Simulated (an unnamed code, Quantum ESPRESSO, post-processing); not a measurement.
# Charging honeycomb GaP, 1 layer, part 3 of 4

Wanted: the capacitance of honeycomb GaP, 1 layer by the effective screening medium.

Quantum ESPRESSO 7.5; plane-wave DFT, PBEsol, GBRV ultrasoft pseudopotentials; geometry by the unnamed code with PAW datasets.

So far: Starting point; Relaxation with the unnamed code; Self-consistent run: charge -0.0395 e a cell; Ground state: charge -0.0198 e.

### Step 5. Ground state

The input, q2.in:

```
&control
  prefix = 'q2'
  outdir = './out'
  pseudo_dir = './pseudo'
  calculation = 'scf'
  tprnfor = .true.
/
&system
  ibrav = 0
  nat = 2
  ntyp = 2
  ecutwfc = 40
  ecutrho = 200
  occupations = 'smearing'
  smearing = 'fd'
  degauss = 0.004
  assume_isolated = 'esm'
  esm_bc = 'bc3'
  tot_charge = 0.0
/
&electrons
  conv_thr = 1e-08
  mixing_beta = 0.4
  electron_maxstep = 120
  mixing_mode = 'local-TF'
  startingpot = 'file'
/
ATOMIC_SPECIES
  P   30.9738  p_pbesol_v1.5.uspp.F.UPF
  Ga  69.7230  ga_pbesol_v1.4.uspp.F.UPF
CELL_PARAMETERS angstrom
  3.89756906409474 0.00000000000000 -0.00000000000000
  -1.94878453204737 3.37539382251038 -0.00000000000000
  -0.00000000000000 -0.00000000000000 16.40000000000000
ATOMIC_POSITIONS crystal
  P   0.666666666667 0.333333333333 0.049299682991
  Ga  0.333333333333 0.666666666667 0.072651536521
K_POINTS automatic
  24 24 1 0 0 0
```

Run with:

```
$ cp -r out/q1.save out/q2.save
$ OMP_NUM_THREADS=1 mpirun -n 4 pw.x -nk 4 -in q2.in > q2.out
```

The program printed:

```text
[banner, memory and clock lines left out]
Program PWSCF v.7.5 starts
[...]
Message from routine setup:
[...]
number of electrons       =        24.00
     number of Kohn-Sham states=           16
     kinetic-energy cutoff     =      40.0000  Ry
     charge density cutoff     =     200.0000  Ry
[...]
number of k points=    61  Fermi-Dirac smearing, width (Ry)=  0.0040
[...]
Dense  grid:    69703 G-vectors     FFT dimensions: (  36,  36, 144)
[...]
The initial density is read from file :
[...]
negative rho (up, down):  3.194E-04 0.000E+00
     Starting wfcs are   16 randomized atomic wfcs
[...]
negative rho (up, down):  2.943E-04 0.000E+00
[...]
estimated scf accuracy    <       0.00240930 Ry
[...]
negative rho (up, down):  2.594E-04 0.000E+00
[...]
estimated scf accuracy    <       0.00120954 Ry
[...]
negative rho (up, down):  1.820E-04 0.000E+00
[...]
estimated scf accuracy    <       0.00012093 Ry
[...]
negative rho (up, down):  1.698E-04 0.000E+00
[...]
estimated scf accuracy    <       0.00007443 Ry
[...]
negative rho (up, down):  1.097E-04 0.000E+00
[...]
estimated scf accuracy    <       0.00005203 Ry
[...]
negative rho (up, down):  8.229E-05 0.000E+00
[...]
estimated scf accuracy    <       0.00001101 Ry
[...]
negative rho (up, down):  9.344E-05 0.000E+00
[...]
estimated scf accuracy    <       0.00000532 Ry
[...]
negative rho (up, down):  1.939E-04 0.000E+00
[...]
estimated scf accuracy    <       0.00000338 Ry
[...]
negative rho (up, down):  2.240E-04 0.000E+00
[...]
estimated scf accuracy    <       0.00000506 Ry
[...]
negative rho (up, down):  3.034E-04 0.000E+00
[...]
estimated scf accuracy    <       0.00000375 Ry
[...]
negative rho (up, down):  2.888E-04 0.000E+00
[...]
estimated scf accuracy    <       0.00000182 Ry
[...]
negative rho (up, down):  3.281E-04 0.000E+00
[...]
estimated scf accuracy    <       0.00000187 Ry
[...]
negative rho (up, down):  3.321E-04 0.000E+00
[...]
estimated scf accuracy    <       0.00000032 Ry
[...]
negative rho (up, down):  3.302E-04 0.000E+00
[...]
estimated scf accuracy    <       0.00000011 Ry
[...]
negative rho (up, down):  3.308E-04 0.000E+00
[...]
estimated scf accuracy    <       0.00000006 Ry
[...]
negative rho (up, down):  3.324E-04 0.000E+00
[...]
the Fermi energy is    -4.1762 ev
!    total energy              =    -430.45270305 Ry
     estimated scf accuracy    <          8.6E-09 Ry
     smearing contrib. (-TS)   =      -0.00000000 Ry
     internal energy E=F+TS    =    -430.45270305 Ry
[...]
one-electron contribution =   -4348.41068737 Ry
     hartree contribution      =    2171.40941775 Ry
     xc contribution           =     -53.76364565 Ry
     ewald contribution        =    1800.31221222 Ry
     convergence has been achieved in  16 iterations
     negative rho (up, down):  3.324E-04 0.000E+00
[...]
Total force =     0.004153     Total SCF correction =     0.000697
[...]
```

This step gave:

- Fermi energy: -4.176 eV
- vacuum line at the lower end of the cell, over the Fermi level: 4.914 eV
- slope of the potential above: -2.28e-5 eV/Å
- vacuum line at the upper end of the cell, over the Fermi level: 4.176 eV

The run needed 16 iterations to bring the estimated error under 1e-08 Ry.

The electrode's potential over the Fermi level goes from 1.679 to 4.176 eV, the far face's from 3.950 to 4.914 eV. The neutral sheet has a gap, in which the smearing places the Fermi level.

### Step 6. Self-consistent run: charge 0.0198 e

q3.in, as its differences from the input of step 5:

```diff
@@ -1,3 +1,3 @@
 &control
-  prefix = 'q2'
+  prefix = 'q3'
   outdir = './out'
@@ -18,3 +18,3 @@
   esm_bc = 'bc3'
-  tot_charge = 0.0
+  tot_charge = 0.0198
 /
```

Run with:

```
$ cp -r out/q2.save out/q3.save
$ OMP_NUM_THREADS=1 mpirun -n 4 pw.x -nk 4 -in q3.in > q3.out
```

The program printed:

```text
[banner, memory and clock lines left out]
Program PWSCF v.7.5 starts
[...]
Message from routine setup:
[...]
number of electrons       =        23.98
     number of Kohn-Sham states=           16
     kinetic-energy cutoff     =      40.0000  Ry
     charge density cutoff     =     200.0000  Ry
[...]
number of k points=    61  Fermi-Dirac smearing, width (Ry)=  0.0040
[...]
Dense  grid:    69703 G-vectors     FFT dimensions: (  36,  36, 144)
[...]
The initial density is read from file :
[...]
negative rho (up, down):  3.322E-04 0.000E+00
     Starting wfcs are   16 randomized atomic wfcs
[...]
negative rho (up, down):  2.831E-04 0.000E+00
[...]
estimated scf accuracy    <       0.00226848 Ry
[...]
negative rho (up, down):  2.211E-04 0.000E+00
[...]
estimated scf accuracy    <       0.00115629 Ry
[...]
negative rho (up, down):  1.522E-04 0.000E+00
[...]
estimated scf accuracy    <       0.00013767 Ry
[...]
negative rho (up, down):  1.480E-04 0.000E+00
[...]
estimated scf accuracy    <       0.00007620 Ry
[...]
negative rho (up, down):  1.234E-04 0.000E+00
[...]
estimated scf accuracy    <       0.00005826 Ry
[...]
negative rho (up, down):  8.986E-05 0.000E+00
[...]
estimated scf accuracy    <       0.00001984 Ry
[...]
negative rho (up, down):  8.978E-05 0.000E+00
[...]
estimated scf accuracy    <       0.00000633 Ry
[...]
negative rho (up, down):  1.237E-04 0.000E+00
[...]
estimated scf accuracy    <       0.00000728 Ry
[...]
negative rho (up, down):  1.868E-04 0.000E+00
[...]
estimated scf accuracy    <       0.00000820 Ry
[...]
negative rho (up, down):  2.762E-04 0.000E+00
[...]
estimated scf accuracy    <       0.00000883 Ry
[...]
negative rho (up, down):  2.824E-04 0.000E+00
[...]
estimated scf accuracy    <       0.00000197 Ry
[...]
negative rho (up, down):  3.307E-04 0.000E+00
[...]
estimated scf accuracy    <       0.00000102 Ry
[...]
negative rho (up, down):  3.263E-04 0.000E+00
[...]
estimated scf accuracy    <       0.00000011 Ry
[...]
negative rho (up, down):  3.171E-04 0.000E+00
[...]
estimated scf accuracy    <       0.00000013 Ry
[...]
negative rho (up, down):  3.370E-04 0.000E+00
[...]
estimated scf accuracy    <       0.00000005 Ry
[...]
negative rho (up, down):  3.329E-04 0.000E+00
[...]
estimated scf accuracy    <       0.00000006 Ry
[...]
negative rho (up, down):  3.324E-04 0.000E+00
[...]
estimated scf accuracy    <       0.00000001 Ry
[...]
negative rho (up, down):  3.406E-04 0.000E+00
[...]
the Fermi energy is    -6.5426 ev
!    total energy              =    -430.44439211 Ry
     estimated scf accuracy    <          3.1E-09 Ry
     smearing contrib. (-TS)   =      -0.00023089 Ry
     internal energy E=F+TS    =    -430.44416122 Ry
[...]
one-electron contribution =   -4345.68856472 Ry
     hartree contribution      =    2168.68663810 Ry
     xc contribution           =     -53.75444681 Ry
     ewald contribution        =    1800.31221222 Ry
     convergence has been achieved in  18 iterations
     negative rho (up, down):  3.406E-04 0.000E+00
[...]
Total force =     0.002837     Total SCF correction =     0.000292
[...]
```

Numbers from this step:

```
Fermi energy                                                   : -6.543 eV
vacuum line at the lower end of the cell, over the Fermi level : 5.733 eV
slope of the potential above                                   : 0.2715 eV/Å
vacuum line at the upper end of the cell, over the Fermi level : 6.542 eV
```

The electrode's potential over the Fermi level goes from 4.176 to 6.542 eV, the far face's from 4.914 to 5.733 eV. The neutral sheet has a gap, in which the smearing places the Fermi level.

### Step 7. Ground state: charge 0.0395 e

q4.in, as its differences from the input of step 6:

```diff
@@ -1,3 +1,3 @@
 &control
-  prefix = 'q3'
+  prefix = 'q4'
   outdir = './out'
@@ -18,3 +18,3 @@
   esm_bc = 'bc3'
-  tot_charge = 0.0198
+  tot_charge = 0.0395
 /
```

Run with:

```
$ cp -r out/q3.save out/q4.save
$ OMP_NUM_THREADS=1 mpirun -n 4 pw.x -nk 4 -in q4.in > q4.out
```

The program printed:

```text
[banner, memory and clock lines left out]
Program PWSCF v.7.5 starts
[...]
Message from routine setup:
[...]
number of electrons       =        23.96
     number of Kohn-Sham states=           16
     kinetic-energy cutoff     =      40.0000  Ry
     charge density cutoff     =     200.0000  Ry
[...]
number of k points=    61  Fermi-Dirac smearing, width (Ry)=  0.0040
[...]
Dense  grid:    69703 G-vectors     FFT dimensions: (  36,  36, 144)
[...]
The initial density is read from file :
[...]
negative rho (up, down):  3.403E-04 0.000E+00
     Starting wfcs are   16 randomized atomic wfcs
[...]
negative rho (up, down):  2.853E-04 0.000E+00
[...]
estimated scf accuracy    <       0.00213017 Ry
[...]
negative rho (up, down):  2.083E-04 0.000E+00
[...]
estimated scf accuracy    <       0.00108264 Ry
[...]
negative rho (up, down):  1.411E-04 0.000E+00
[...]
estimated scf accuracy    <       0.00012965 Ry
[...]
negative rho (up, down):  1.341E-04 0.000E+00
[...]
estimated scf accuracy    <       0.00006426 Ry
[...]
negative rho (up, down):  1.031E-04 0.000E+00
[...]
estimated scf accuracy    <       0.00004304 Ry
[...]
negative rho (up, down):  8.174E-05 0.000E+00
[...]
estimated scf accuracy    <       0.00001344 Ry
[...]
negative rho (up, down):  9.382E-05 0.000E+00
[...]
estimated scf accuracy    <       0.00000473 Ry
[...]
negative rho (up, down):  2.249E-04 0.000E+00
[...]
estimated scf accuracy    <       0.00000308 Ry
[...]
negative rho (up, down):  2.289E-04 0.000E+00
[...]
estimated scf accuracy    <       0.00000442 Ry
[...]
negative rho (up, down):  3.227E-04 0.000E+00
[...]
estimated scf accuracy    <       0.00000125 Ry
[...]
negative rho (up, down):  3.012E-04 0.000E+00
[...]
estimated scf accuracy    <       0.00000339 Ry
[...]
negative rho (up, down):  3.311E-04 0.000E+00
[...]
estimated scf accuracy    <       0.00000222 Ry
[...]
negative rho (up, down):  3.434E-04 0.000E+00
[...]
estimated scf accuracy    <       0.00000006 Ry
[...]
negative rho (up, down):  3.417E-04 0.000E+00
[...]
estimated scf accuracy    <       0.00000004 Ry
[...]
negative rho (up, down):  3.457E-04 0.000E+00
[...]
estimated scf accuracy    <       0.00000002 Ry
[...]
negative rho (up, down):  3.456E-04 0.000E+00
[...]
estimated scf accuracy    <       0.00000002 Ry
[...]
negative rho (up, down):  3.461E-04 0.000E+00
[...]
estimated scf accuracy    <       0.00000001 Ry
[...]
negative rho (up, down):  3.474E-04 0.000E+00
[...]
the Fermi energy is    -8.1323 ev
!    total energy              =    -430.43376722 Ry
     estimated scf accuracy    <          1.6E-10 Ry
     smearing contrib. (-TS)   =      -0.00035899 Ry
     internal energy E=F+TS    =    -430.43340823 Ry
[...]
one-electron contribution =   -4342.95770554 Ry
     hartree contribution      =    2165.95716019 Ry
     xc contribution           =     -53.74507509 Ry
     ewald contribution        =    1800.31221222 Ry
     convergence has been achieved in  18 iterations
     negative rho (up, down):  3.474E-04 0.000E+00
[...]
Total force =     0.002047     Total SCF correction =     0.000135
[...]
```

This step gave:

| Item | Value |
| --- | --- |
| Fermi energy | -8.132 eV |
| vacuum line at the lower end of the cell, over the Fermi level | 5.767 eV |
| slope of the potential above | 0.5416 eV/Å |
| vacuum line at the upper end of the cell, over the Fermi level | 8.132 eV |

The electrode's potential over the Fermi level goes from 6.542 to 8.132 eV, the far face's from 5.733 to 5.767 eV.

### Step 8. SCF with pw.x: charge 0.079 e

q5.in, as its differences from the input of step 7:

```diff
@@ -1,3 +1,3 @@
 &control
-  prefix = 'q4'
+  prefix = 'q5'
   outdir = './out'
@@ -18,3 +18,3 @@
   esm_bc = 'bc3'
-  tot_charge = 0.0395
+  tot_charge = 0.079
 /
```

Run with:

```
$ cp -r out/q4.save out/q5.save
$ OMP_NUM_THREADS=1 mpirun -n 4 pw.x -nk 4 -in q5.in > q5.out
```

The program printed:

```text
[banner, memory and clock lines left out]
Program PWSCF v.7.5 starts
[...]
Message from routine setup:
[...]
number of electrons       =        23.92
     number of Kohn-Sham states=           16
     kinetic-energy cutoff     =      40.0000  Ry
     charge density cutoff     =     200.0000  Ry
[...]
number of k points=    61  Fermi-Dirac smearing, width (Ry)=  0.0040
[...]
Dense  grid:    69703 G-vectors     FFT dimensions: (  36,  36, 144)
[...]
The initial density is read from file :
[...]
negative rho (up, down):  3.468E-04 0.000E+00
     Starting wfcs are   16 randomized atomic wfcs
[...]
negative rho (up, down):  2.427E-04 0.000E+00
[...]
estimated scf accuracy    <       0.00765915 Ry
[...]
negative rho (up, down):  2.877E-04 0.000E+00
[...]
estimated scf accuracy    <       0.00412436 Ry
[...]
negative rho (up, down):  2.511E-04 0.000E+00
[...]
estimated scf accuracy    <       0.00056307 Ry
[...]
negative rho (up, down):  2.213E-04 0.000E+00
[...]
estimated scf accuracy    <       0.00019653 Ry
[...]
negative rho (up, down):  4.199E-05 0.000E+00
[...]
estimated scf accuracy    <       0.00015159 Ry
[...]
negative rho (up, down):  4.495E-05 0.000E+00
[...]
estimated scf accuracy    <       0.00029620 Ry
[...]
negative rho (up, down):  4.460E-05 0.000E+00
[...]
estimated scf accuracy    <       0.00011251 Ry
[...]
negative rho (up, down):  5.479E-05 0.000E+00
[...]
estimated scf accuracy    <       0.00021066 Ry
[...]
negative rho (up, down):  3.176E-04 0.000E+00
[...]
estimated scf accuracy    <       0.00007113 Ry
[...]
negative rho (up, down):  3.255E-04 0.000E+00
[...]
estimated scf accuracy    <       0.00002244 Ry
[...]
negative rho (up, down):  2.761E-04 0.000E+00
[...]
estimated scf accuracy    <       0.00001550 Ry
[...]
negative rho (up, down):  3.074E-04 0.000E+00
[...]
estimated scf accuracy    <       0.00001766 Ry
[...]
negative rho (up, down):  3.387E-04 0.000E+00
[...]
estimated scf accuracy    <       0.00001492 Ry
[...]
negative rho (up, down):  3.612E-04 0.000E+00
[...]
estimated scf accuracy    <       0.00000061 Ry
[...]
negative rho (up, down):  3.552E-04 0.000E+00
[...]
estimated scf accuracy    <       0.00000009 Ry
[...]
negative rho (up, down):  3.503E-04 0.000E+00
[...]
estimated scf accuracy    <       0.00000040 Ry
[...]
negative rho (up, down):  3.562E-04 0.000E+00
[...]
estimated scf accuracy    <       0.00000039 Ry
[...]
negative rho (up, down):  3.562E-04 0.000E+00
[...]
estimated scf accuracy    <       0.00000001 Ry
[...]
negative rho (up, down):  3.584E-04 0.000E+00
[...]
the Fermi energy is   -11.3139 ev
!    total energy              =    -430.40554156 Ry
     estimated scf accuracy    <          1.4E-09 Ry
     smearing contrib. (-TS)   =      -0.00053242 Ry
     internal energy E=F+TS    =    -430.40500914 Ry
[...]
one-electron contribution =   -4337.43230049 Ry
     hartree contribution      =    2160.44091157 Ry
     xc contribution           =     -53.72583243 Ry
     ewald contribution        =    1800.31221222 Ry
     convergence has been achieved in  19 iterations
     negative rho (up, down):  3.584E-04 0.000E+00
[...]
Total force =     0.000924     Total SCF correction =     0.000447
[...]
```

Numbers from this step:

```
Fermi energy                                                   : -11.31 eV
vacuum line at the lower end of the cell, over the Fermi level : 5.801 eV
slope of the potential above                                   : 1.083 eV/Å
vacuum line at the upper end of the cell, over the Fermi level : 11.31 eV
```

The electrode's potential over the Fermi level goes from 8.132 to 11.312 eV, the far face's from 5.767 to 5.801 eV.

Gauss's law asks for a slope of 180.95 q/A = 1.087 eV/Å in the gap; the run gives 1.083.

Each curve counts from the Fermi level of its own run.

The runs together. The potential energy by z:

```csv
z (Å),potential at -0.0198 e (eV),potential at 0 e (eV),potential at 0.0198 e (eV),potential at 0.0395 e (eV),potential at 0.079 e (eV)
-8,3.95,4.91,5.73,5.77,5.80
-7,3.95,4.91,5.73,5.77,5.80
-6,3.95,4.91,5.73,5.77,5.80
-5,3.95,4.91,5.73,5.77,5.80
-4,3.95,4.91,5.73,5.77,5.80
-3,3.95,4.91,5.73,5.77,5.80
-2,3.93,4.90,5.72,5.75,5.79
-1,3.69,4.65,5.47,5.50,5.53
0,-0.393,0.562,1.38,1.41,1.43
1,-17.3,-16.3,-15.5,-15.5,-15.4
2,-0.848,0.122,0.955,1.01,1.09
3,2.79,3.90,4.88,5.08,5.48
4,2.80,4.16,5.38,5.84,6.74
5,2.55,4.17,5.67,6.39,7.84
6,2.28,4.18,5.94,6.94,8.92
7,2.01,4.18,6.22,7.48,10.0
8,1.73,4.18,6.49,8.02,11.1
```

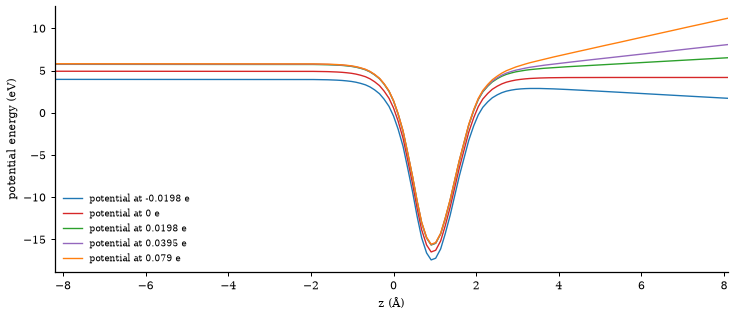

Potential energy against z.

### Step 9. Potential against charge, and the capacitance

The electrode's potential less the Fermi level by charge of the slab:

```csv
charge of the slab (1e13 e/cm²),electrode's potential less the Fermi level (eV)
-1.51,1.68
0.00,4.18
1.51,6.54
3.00,8.13
6.00,11.3
```

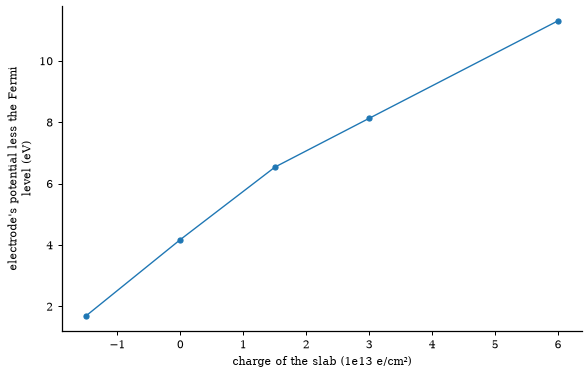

Electrode's potential less the Fermi level against charge of the slab.

Slopes between neighbouring charges; a slope that includes zero charge spans the gap. Differential capacitance against charge of the slab:

```csv
charge of the slab (1e13 e/cm²),differential capacitance (μF/cm²)
-0.75,0.966
0.75,1.02
2.25,1.51
4.50,1.51
```

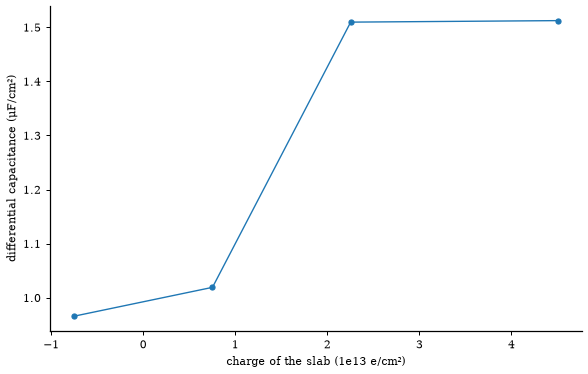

Differential capacitance against charge of the slab.

[end of part 3 of 4]

[Logs are printed without paths, hosts, clocks, repeated set-up lines and the standing remarks that a program may print on its own settings, such as how far it seeks lower states.]

[Hosts, paths, dates, database ids (printed as entryN), source tags and the programs' standing remarks are cut or masked in the printed files.]

[Maps of the electrostatic potential energy from the unnamed code leave out the sawtooth potential of an applied field or a dipole correction, so their vacuum need not be flat; planar profiles and work functions include it.]
